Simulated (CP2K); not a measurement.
**AlSiH4OF (SMILES O[SiH](F)[AlH2]) at GFN1-xTB**

Aim: the energy change on altering one bond length of AlSiH4OF at GFN1-xTB, from 2 runs. 

The results are computed with CP2K 2026.2.

2 further runs of the same task are left out: 1 that didn't finish, 1 set aside as unsound or not needed.

## Step 1: The system as given

AlSiH4OF has 8 atoms, charge 0, and is taken as a singlet. SMILES: `O[SiH](F)[AlH2]`. The shape comes from GFN2-xTB, which is rough for such elements, and wasn't checked as a minimum. This is one conformer, not always the lowest.

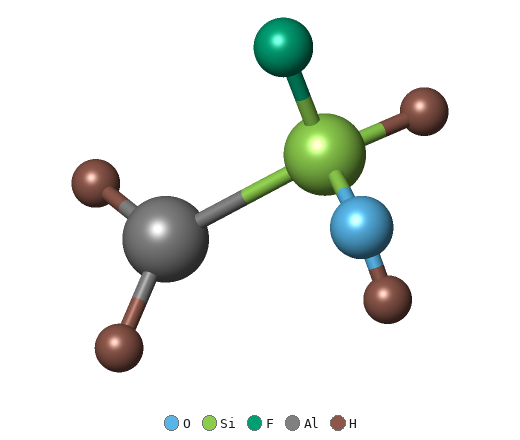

Viewed from a chosen angle; oxygen blue, silicon green, fluorine teal, aluminium grey, hydrogen brown.

## Step 2: Energy and forces at GFN1-xTB

The input, run.inp:

```
&FORCE_EVAL
    METHOD QUICKSTEP
    &DFT
        &QS
            METHOD XTB
            EPS_DEFAULT 1.0E-10
            &XTB
                GFN_TYPE TBLITE
                &TBLITE
                    METHOD GFN1
                &END
                CHECK_ATOMIC_CHARGES F
            &END
        &END
        &POISSON
            PERIODIC NONE
            POISSON_SOLVER ANALYTIC
        &END
        &SCF
            SCF_GUESS ATOMIC
            EPS_SCF 1.0E-07
            MAX_SCF 150
            ADDED_MOS 2
            &DIAGONALIZATION
                ALGORITHM STANDARD
            &END
            &MIXING
                METHOD DIRECT_P_MIXING
                ALPHA 0.4
            &END
            &SMEAR ON
                METHOD FERMI_DIRAC
                ELECTRONIC_TEMPERATURE [K] 300
            &END
        &END
        &PRINT
            &MOMENTS
                PERIODIC F
                REFERENCE COM
                MAX_MOMENT 1
            &END
            &MO ON
                ENERGIES T
                OCCUPATION_NUMBERS T
                NDIGITS 6
                &EACH
                    QS_SCF 0
                &END
                ADD_LAST NUMERIC
            &END
            &HIRSHFELD OFF
            &END
        &END
    &END
    &SUBSYS
        &CELL
            ABC 15.5 17 15.7
            PERIODIC NONE
        &END
        &COORD
            O      0.303970     1.756140    -0.440360
            Si     0.450530     0.495730     0.594950
            F      2.044180     0.244300     0.465860
            Al    -0.678610    -1.452980    -0.376480
            H     -0.533760     2.150080    -0.655840
            H      0.383230     1.035190     1.969390
            H     -0.551850    -2.898480     0.200550
            H     -1.417690    -1.329970    -1.758070
        &END
        &TOPOLOGY
            &CENTER_COORDINATES
            &END
        &END
    &END
    &PRINT
        &FORCES ON
        &END
    &END
&END

&GLOBAL
    PROJECT_NAME run
    RUN_TYPE ENERGY_FORCE
    PRINT_LEVEL MEDIUM
&END
```

The run is started by

```
$ OMP_NUM_THREADS=1 cp2k.psmp run.inp > run.out
```

Log, cut to the lines that bear on the results:

```text
CP2K| version string:                                       CP2K version 2026.2
[...]
 GLOBAL| Method name                                                        CP2K
[...]
 GLOBAL| Run type                                                   ENERGY_FORCE
[...]
                             - Atoms:                                          8
[...]
                             - Spherical basis functions:                     34
[...]
 Number of electrons:                                                         24
[...]
  *** SCF run converged in    16 steps ***
[...]
  Fermi energy:                                                -0.25082348084317
[...]
 TB_DIPOLE| Moment [Debye]         -2.73803824       0.97502836       0.69201955
 TB_DIPOLE| Derivative [a.u.]       0.00000000       0.00000000       0.00000000
[...]
 ENERGY| Total FORCE_EVAL ( QS ) energy [hartree]            -15.276567342825313
 FORCES| Atomic forces [hartree/bohr]
 FORCES|   Atom     x               y               z               |f|
 FORCES|      1 -1.18055829E-02  2.47245498E-04  4.44171646E-03   1.26159329E-02
 FORCES|      2  9.03984448E-03 -1.20599750E-02 -2.66969721E-03   1.53065041E-02
 FORCES|      3 -2.78983830E-03 -2.60875738E-03  3.28614202E-03   5.03860519E-03
 FORCES|      4  8.89379660E-03  1.16186558E-02  6.33919438E-03   1.59461019E-02
 FORCES|      5  1.20735656E-03  9.32125589E-03 -7.31197448E-03   1.19083371E-02
 FORCES|      6 -3.15297542E-04 -1.30614107E-04 -2.33103212E-03   2.35588271E-03
 FORCES|      7 -2.58485546E-03 -3.88062435E-03 -1.35023159E-03   4.85426086E-03
 FORCES|      8 -1.64542346E-03 -2.50718637E-03 -4.04117459E-04   3.02600608E-03
 FORCES| Sum     1.47451495E-16  1.50053581E-16  5.20417043E-18
 FORCES| Total atomic force                                       2.10440262E-16
[...]
```

Wall time 1.1 s (1 thread of Intel Xeon Platinum 8259CL at 2.50GHz (Skylake/Cascade Lake), shared host); peak memory 0.19 GiB.

## Step 3: The distorted shape

The input, qs.inp:

```
&GLOBAL
   PROJECT qs
   RUN_TYPE ENERGY_FORCE
   PRINT_LEVEL MEDIUM
&END GLOBAL
&FORCE_EVAL
   METHOD QUICKSTEP
   &DFT
      CHARGE 0
      MULTIPLICITY 1
      &QS
         METHOD XTB
         EPS_DEFAULT 1.0E-10
         &XTB
            GFN_TYPE TBLITE
            &TBLITE
               METHOD GFN1
            &END TBLITE
            CHECK_ATOMIC_CHARGES F
         &END XTB
      &END QS
      &POISSON
         PERIODIC NONE
         POISSON_SOLVER ANALYTIC
      &END POISSON
      &SCF
         SCF_GUESS ATOMIC
         EPS_SCF 1.0E-07
         MAX_SCF 150
         ADDED_MOS 2
         &DIAGONALIZATION
            ALGORITHM STANDARD
         &END DIAGONALIZATION
         &MIXING
            METHOD DIRECT_P_MIXING
            ALPHA 0.4
         &END MIXING
         &SMEAR ON
            METHOD FERMI_DIRAC
            ELECTRONIC_TEMPERATURE [K] 300
         &END SMEAR
      &END SCF
      &PRINT
         &MOMENTS
            PERIODIC F
            REFERENCE COM
            MAX_MOMENT 1
         &END MOMENTS
         &MO ON
            ENERGIES T
            OCCUPATION_NUMBERS T
            NDIGITS 6
            &EACH
               QS_SCF 0
            &END EACH
            ADD_LAST NUMERIC
         &END MO
         &HIRSHFELD OFF
         &END HIRSHFELD
      &END PRINT
   &END DFT
   &SUBSYS
      &CELL
         ABC [angstrom] 15.5 17 15.7
         PERIODIC NONE
      &END CELL
      &COORD
         O      0.220169     1.795547    -0.461915
         Si     0.366729     0.535137     0.573395
         F      1.960379     0.283707     0.444305
         Al    -0.762411    -1.413573    -0.398035
         H     -0.533760     2.150080    -0.655840
         H      0.299429     1.074597     1.947835
         H     -0.635651    -2.859073     0.178995
         H     -1.501491    -1.290563    -1.779625
      &END COORD
      &TOPOLOGY
         &CENTER_COORDINATES
         &END CENTER_COORDINATES
      &END TOPOLOGY
   &END SUBSYS
   &PRINT
      &FORCES ON
      &END FORCES
   &END PRINT
&END FORCE_EVAL
```

The run is started by

```
$ OMP_NUM_THREADS=1 cp2k.psmp -i qs.inp -o qs.out
```

Log, cut to the lines that bear on the results:

```text
CP2K| version string:                                       CP2K version 2026.2
[...]
 GLOBAL| Method name                                                        CP2K
[...]
 GLOBAL| Run type                                                   ENERGY_FORCE
[...]
                             - Atoms:                                          8
[...]
                             - Spherical basis functions:                     34
[...]
 Number of electrons:                                                         24
[...]
  *** SCF run converged in    16 steps ***
[...]
  Fermi energy:                                                -0.25113119998555
[...]
 TB_DIPOLE| Moment [Debye]         -2.64499557       0.86225073       0.72762092
 TB_DIPOLE| Derivative [a.u.]       0.00000000       0.00000000       0.00000000
[...]
 ENERGY| Total FORCE_EVAL ( QS ) energy [hartree]            -15.265131459353416
 FORCES| Atomic forces [hartree/bohr]
 FORCES|   Atom     x               y               z               |f|
 FORCES|      1  1.04197191E-01 -5.69281231E-02  3.65554466E-02   1.24234321E-01
 FORCES|      2  9.84388099E-03 -1.18197953E-02 -3.07577749E-03   1.56866172E-02
 FORCES|      3 -2.49013822E-03 -3.00007348E-03  3.51508263E-03   5.24947951E-03
 FORCES|      4  8.80196784E-03  1.14760212E-02  6.25231734E-03   1.57564328E-02
 FORCES|      5 -1.15881630E-01  6.66527062E-02 -3.92407560E-02   1.39323266E-01
 FORCES|      6 -3.17520554E-04 -5.85033463E-05 -2.32257806E-03   2.34491168E-03
 FORCES|      7 -2.56088663E-03 -3.82051910E-03 -1.34009722E-03   4.79065414E-03
 FORCES|      8 -1.59286384E-03 -2.50171315E-03 -3.43637762E-04   2.98561062E-03
 FORCES| Sum     4.05491613E-17 -5.55111512E-17 -7.08526120E-17
 FORCES| Total atomic force                                       9.87208945E-17
[...]
```

Run time: 1.1 s. Hardware: 1 thread of Intel Xeon Platinum 8259CL at 2.50GHz (Skylake/Cascade Lake), shared host; peak memory 0.19 GiB.

## Step 4: Summary of results

Level: GFN1-xTB.

| quantity | value |
| --- | --- |
| first shape: total energy | -15.27657 Eh |
| first shape: dipole moment (from atomic charges alone) | 2.99 D |
| first shape: HOMO energy | -10.71 eV |
| first shape: LUMO energy | -5.93 eV |
| first shape: HOMO–LUMO gap | 4.79 eV |
| first shape: largest force on an atom | 0.820 eV/Å |
| distorted shape: total energy | -15.26513 Eh |
| distorted shape: dipole moment (from atomic charges alone) | 2.88 D |
| distorted shape: HOMO energy | -10.74 eV |
| distorted shape: LUMO energy | -5.94 eV |
| distorted shape: HOMO–LUMO gap | 4.80 eV |
| distorted shape: largest force on an atom | 7.164 eV/Å |
| energy change with the O1–H5 bond shortened from 0.950 to 0.855 Å | 0.311 eV |

What this shows: With the O1–H5 bond shortened from 0.950 to 0.855 Å the energy rises by 0.31 eV (7.2 kcal/mol). The first shape isn't relaxed at this level, so the change isn't measured from a minimum. The largest force (first shape) is 0.82 eV/Å: the shape isn't a stationary point for this species at this level. The dipole (first shape) comes from point charges on the atoms alone, without atomic dipoles, so it is partial. The dipole (distorted shape) comes from point charges on the atoms alone, without atomic dipoles, so it is partial.
